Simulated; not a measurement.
A series of calculations on Si₂H₁₀O₂

### Relaxation

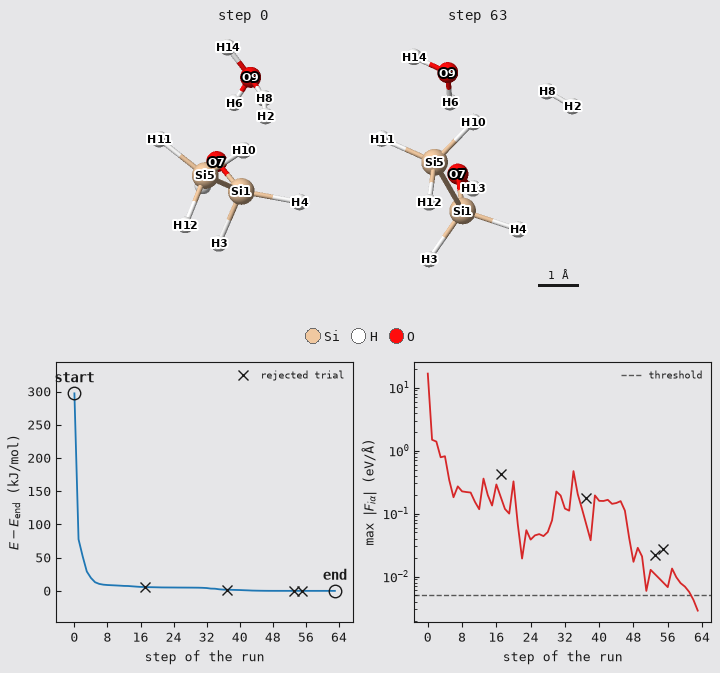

First and last geometry of a relaxation of Si₂H₁₀O₂ (started from a transition state, displaced along its imaginary mode), with the history of the run. Style: ball-and-stick. Shown from a free direction.

Method: RKS PBE0-D4/def2-TZVP.

Input file:
```yaml
crystal:
  periodic: [false, false, false]
  atoms:
    - {symbol: Si, position_ang: [-0.246774, -1.019118, 0.214532]}
    - {symbol: H, position_ang: [0.387797, 0.750071, 0.958411]}
    - {symbol: H, position_ang: [-0.545313, -2.291339, -0.478557]}
    - {symbol: H, position_ang: [-0.188601, -1.414483, 1.659119]}
    - {symbol: Si, position_ang: [-2.178580, 0.293502, -0.215190]}
    - {symbol: H, position_ang: [2.145734, 0.409262, -0.201433]}
    - {symbol: O, position_ang: [1.187986, -0.777343, -0.637520]}
    - {symbol: H, position_ang: [1.084334, 0.947988, 0.821977]}
    - {symbol: O, position_ang: [2.351642, 0.995786, 0.266550]}
    - {symbol: H, position_ang: [-2.599349, 1.113662, 0.953781]}
    - {symbol: H, position_ang: [-1.885348, 1.230074, -1.336647]}
    - {symbol: H, position_ang: [-3.356063, -0.535781, -0.633520]}
    - {symbol: H, position_ang: [1.457493, -1.544236, -1.142307]}
    - {symbol: H, position_ang: [2.385041, 1.841954, -0.229197]}
basis:
  gaussian: {orbitals: def2-TZVP}
hamiltonian: {xc: pbe0, dispersion: d4}
relax: {f_tol: 0.005, max_steps: 200}
```

Run as
```bash
dft run in.yaml --threads 8 --pin off --events-out ev --progress --plain --max-ram 19148MiB
```

**Read the history and describe the run.**

It converged. The energy falls by 297.3 kJ/mol in 59 accepted moves (63 points after the start). Largest force component: 17 eV/Å at the start, 0.0029 eV/Å at the end. The line search rejected the trial steps at points 17, 37, 53, 55 of the run, counted from 0. H2 moves most after the best rigid fit: 1.88 Å. By element the largest moves are H 1.88 Å, O 1.44 Å, Si 0.60 Å. Among the contacts that change: Si1–H2 2.021 → 3.844 Å, H8–O9 1.385 → 2.586 Å, H6–O9 0.778 → 0.968 Å, Si1–Si5 2.375 → 2.340 Å. Bond angles that change, for instance: H3–Si1–O7 93.3° → 109.2°, Si5–Si1–O7 121.4° → 109.8°, H4–Si1–O7 119.5° → 109.7°. Among other motions, groups turn about Si1–O7 by about 60°.

```tsv
step	E − E(0), kJ/mol	largest force component, eV/Å	note
0	0.00	16.6693	
1	-219.65	1.4840	
2	-245.29	1.3878	
3	-268.15	0.7824	
4	-277.81	0.8126	
5	-284.29	0.3405	
6	-286.80	0.1814	
7	-287.95	0.2699	
8	-288.49	0.2249	
9	-288.80	0.2194	
10	-289.11	0.2154	
13	-289.96	0.3586	
16	-291.33	0.2895	
18	-291.71	0.1185	
21	-292.10	0.0675	
24	-292.23	0.0385	
27	-292.36	0.0438	
30	-292.52	0.2237	
32	-293.04	0.1200	
35	-294.91	0.2025	
38	-295.71	0.0376	
41	-296.32	0.1582	
43	-296.84	0.1425	
46	-297.18	0.1110	
49	-297.26	0.0286	
52	-297.27	0.0128	
55	-297.27	0.0274	rejected
57	-297.28	0.0134	
60	-297.29	0.0069	
63	-297.29	0.0029
```

### Relaxation

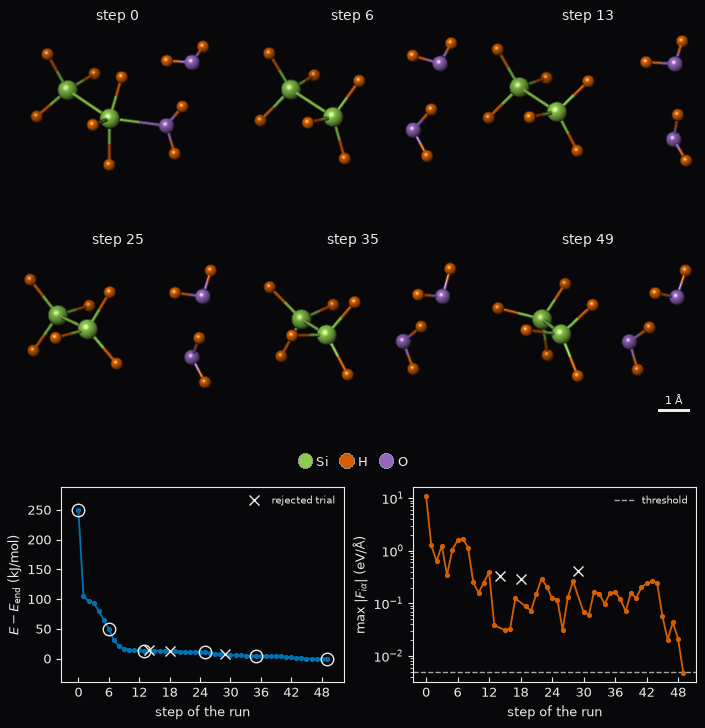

Frames of a relaxation of Si2H10O2 (started from a transition state, displaced along its imaginary mode), marked on the history of the run. The picture is a ball-and-stick view, seen at a tilt.

These are results of an electronic-structure code, RKS PBE0-D4/def2-TZVP, not measurements. Settings: force threshold 0.005 eV/Å; at most 200 steps.

What happens along the run?

Answer. The energy falls by 249.0 kJ/mol in 46 accepted moves (49 points after the start). The largest force component goes from 11 to 0.0047 eV/Å. The line search rejected the trial steps at points 14, 18, 29 of the run, counted from 0. An H atom moves most after the best rigid fit: 1.44 Å. By element the largest moves are H 1.44 Å, O 1.24 Å, Si 0.91 Å. Among the contacts that change: O–Si 1.901 → 3.068 Å, H–O 0.828 → 0.963 Å, H–O 0.866 → 0.972 Å, H–Si 1.586 → 1.486 Å. Bonds break, among them: O–Si (1.90 → 3.07 Å). Bond angles that change, for instance: H–Si–H 164.2° → 108.1°, H–Si–Si 85.3° → 110.9°, H–O–H 124.2° → 105.9°. From step 0 to 6: an H atom moves most (0.69 Å), energy −199.1 kJ/mol. From step 6 to 13: an O atom moves most (0.95 Å), energy −36.6 kJ/mol. From step 13 to 25: an H atom moves most (0.81 Å), energy −2.78 kJ/mol. From step 25 to 35: an H atom moves most (0.97 Å), energy −5.69 kJ/mol. From step 35 to 49: an H atom moves most (1.09 Å), energy −4.82 kJ/mol.

```csv
step,"E − E(0), kJ/mol","largest force component, eV/Å",note
0,0.00,11.2019,
1,-143.53,1.2721,
2,-152.81,0.6335,
3,-155.00,1.2502,
4,-168.59,0.3437,
5,-183.83,1.0425,
6,-199.12,1.5752,
7,-218.12,1.7076,
8,-228.04,1.1535,
9,-232.17,0.2504,
10,-233.86,0.1587,
12,-235.33,0.3914,
14,-235.33,0.3336,rejected
16,-236.17,0.0324,
18,-236.20,0.2895,rejected
20,-237.09,0.0731,
22,-237.49,0.2953,
24,-238.49,0.1248,
26,-239.45,0.0314,
28,-241.53,0.2639,
31,-243.08,0.0611,
33,-243.80,0.1534,
35,-244.21,0.1549,
37,-244.47,0.1210,
39,-244.75,0.1580,
41,-245.88,0.2016,
43,-247.23,0.2611,
45,-248.84,0.0577,
47,-249.02,0.0435,
49,-249.03,0.0047,
```

### Reaction

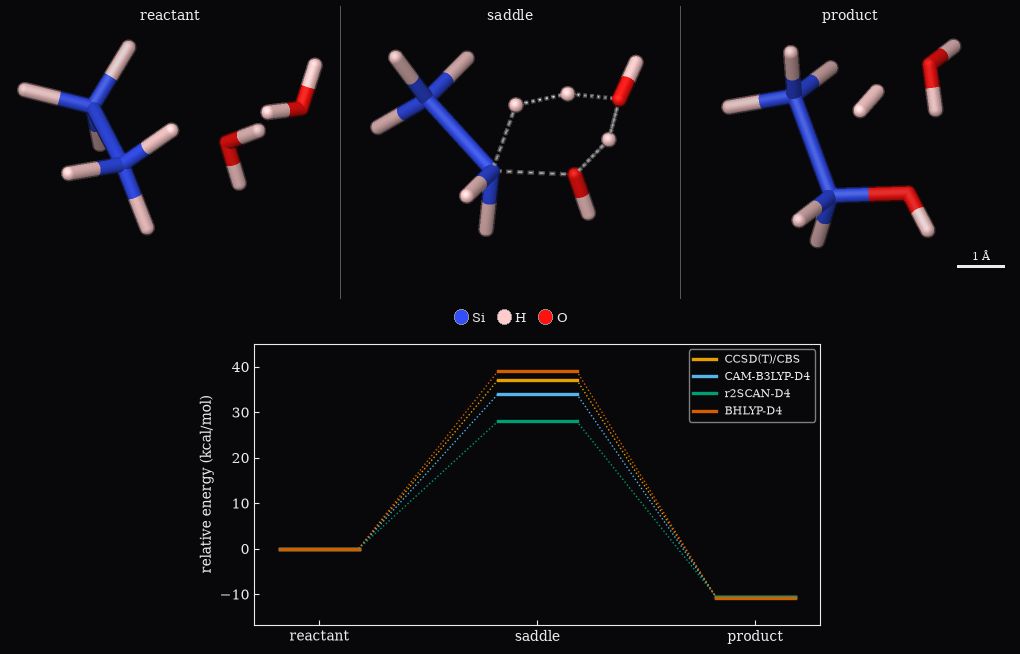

A reaction step of Si$_{2}$H$_{10}$O$_{2}$, with its energy diagram. A stick model, seen at a tilt. Dashed sticks mark bonds that form or break.

Stationary points at PBE0-D4/def2-TZVP, single-point energies with CCSD(T)/CBS, CAM-B3LYP-D4, r2SCAN-D4, BHLYP-D4 (def2-TZVPP where no basis is named). The energies are electronic, without zero-point or thermal terms, and both ends are the minima reached downhill from the saddle, with any fragments still in contact. CCSD(T)/CBS stands for a frozen-core estimate: MP2 correlation extrapolated from def2-TZVPP and def2-QZVPP, CCSD(T) minus MP2 from the smaller set.

Q: Describe the step and its energetics.

A: Counted by bonded pieces, the reactant holds H₂O + H₂O + Si₂H₆ and the product holds H₂ + H₂O + Si₂H₆O. From the reactant over the saddle to the product, bonds form: O–Si (3.07 → 1.79 → 1.67 Å), H–H (2.10 → 1.16 → 0.75 Å), H–O (1.85 → 1.17 → 0.97 Å). Bonds break: H–Si (1.49 → 1.73 → 3.84 Å), H–O (0.97 → 1.23 → 1.89 Å), H–O (0.96 → 1.11 → 2.59 Å). The saddle has one imaginary mode, 1178i cm⁻¹. With CCSD(T)/CBS the barrier is 37.1 kcal/mol from the reactant and 47.9 kcal/mol from the product, and the product lies 10.7 kcal/mol below the reactant.

```csv
level,barrier from the reactant (kcal/mol),barrier from the product (kcal/mol),the product less the reactant (kcal/mol)
CCSD(T)/CBS,37.1,47.9,−10.7
CAM-B3LYP-D4,34.0,44.7,−10.6
r2SCAN-D4,28.0,38.6,−10.6
BHLYP-D4,39.1,49.9,−10.8
```

Against CCSD(T)/CBS, BHLYP-D4 comes closest on the barrier from the reactant (+1.9 kcal/mol) and r2SCAN-D4 misses most (−9.1 kcal/mol).

### Path

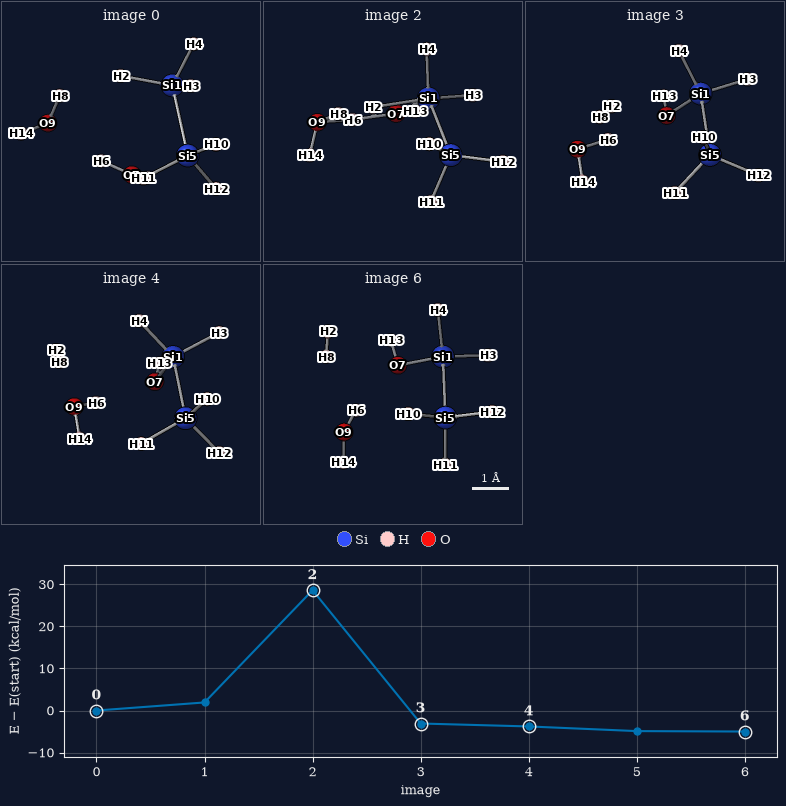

NEB run on Si2H10O2. Images are numbered from 0 (start) to 6 (end). Style: ball-and-stick. Shown at a tilt.

Computed with RKS PBE0-D4/def2-SVP.

The input:
```yaml
crystal:
  periodic: [false, false, false]
  atoms:
    - {symbol: Si, position_ang: [-0.756570, -0.663691, 1.250929]}
    - {symbol: H, position_ang: [0.349032, 0.282794, 1.585233]}
    - {symbol: H, position_ang: [-0.157613, -1.995075, 0.972389]}
    - {symbol: H, position_ang: [-1.566217, -0.792868, 2.497226]}
    - {symbol: Si, position_ang: [-2.042482, 0.146988, -0.528616]}
    - {symbol: H, position_ang: [1.526966, 0.064040, -1.007250]}
    - {symbol: O, position_ang: [0.748413, -0.361271, -1.405433]}
    - {symbol: H, position_ang: [2.264095, 0.855664, 0.940144]}
    - {symbol: O, position_ang: [2.750561, 0.893229, 0.110096]}
    - {symbol: H, position_ang: [-3.436226, 0.385947, -0.049900]}
    - {symbol: H, position_ang: [-1.512629, 1.442788, -1.021290]}
    - {symbol: H, position_ang: [-2.114238, -0.840814, -1.633911]}
    - {symbol: H, position_ang: [1.030606, -1.242792, -1.657028]}
    - {symbol: H, position_ang: [2.916300, 1.825058, -0.052588]}
basis:
  gaussian: {orbitals: def2-SVP}
hamiltonian: {xc: pbe0, dispersion: d4}
neb:
  images: 5
  climbing: true
  max_iterations: 40
  initial_path: idpp
  final_atoms:
    - {symbol: Si, position_ang: [-0.360581, -1.493697, -0.043816]}
    - {symbol: H, position_ang: [0.812999, 0.899685, 2.725244]}
    - {symbol: H, position_ang: [-0.769191, -2.645728, -0.898689]}
    - {symbol: H, position_ang: [-0.580728, -1.905605, 1.371991]}
    - {symbol: Si, position_ang: [-1.634054, 0.393352, -0.584033]}
    - {symbol: H, position_ang: [1.554033, 0.682986, -0.458854]}
    - {symbol: O, position_ang: [1.260686, -1.173899, -0.291349]}
    - {symbol: H, position_ang: [0.934692, 1.256821, 2.079651]}
    - {symbol: O, position_ang: [1.283420, 1.612846, -0.457681]}
    - {symbol: H, position_ang: [-1.547329, 1.466554, 0.432245]}
    - {symbol: H, position_ang: [-1.302961, 0.900722, -1.940125]}
    - {symbol: H, position_ang: [-3.039740, -0.110668, -0.620371]}
    - {symbol: H, position_ang: [1.886408, -1.832649, 0.014491]}
    - {symbol: H, position_ang: [1.502345, 1.949278, -1.328706]}
```

Launched with:
```bash
dft run in.yaml --threads 8 --pin off --events-out ev --progress --plain --max-ram 19148MiB
```

What happens along the path, and what is the barrier?

Answer. Forward barrier 28.6 kcal/mol, backward barrier 33.6 kcal/mol, with image 2 at the top; the reaction energy is −5.0 kcal/mol. Breaking: H6–O7 (0.97 → 1.26 at the top → 1.89 Å), H8–O9 (0.96 → 1.10 at the top → 2.59 Å), Si1–H2 (1.49 → 1.74 at the top → 3.84 Å). Forming: H2–H8 (2.10 → 1.17 at the top → 0.75 Å), H6–O9 (1.85 → 1.15 at the top → 0.97 Å), Si1–O7 (3.07 → 1.82 at the top → 1.67 Å). The band converged in 30 iterations. The largest component of the band force went from 4.6 to 0.05 eV/Å. The climbing image converged on the top of the path. The largest force component is 0.32 eV/Å at the start and 0.42 eV/Å at the end; unless such forces sit on atoms held in place, that end is no minimum, and the barrier measured from it can be far off.

The run took 3.4 min on 8 threads of Arm Neoverse V1 (shared host).
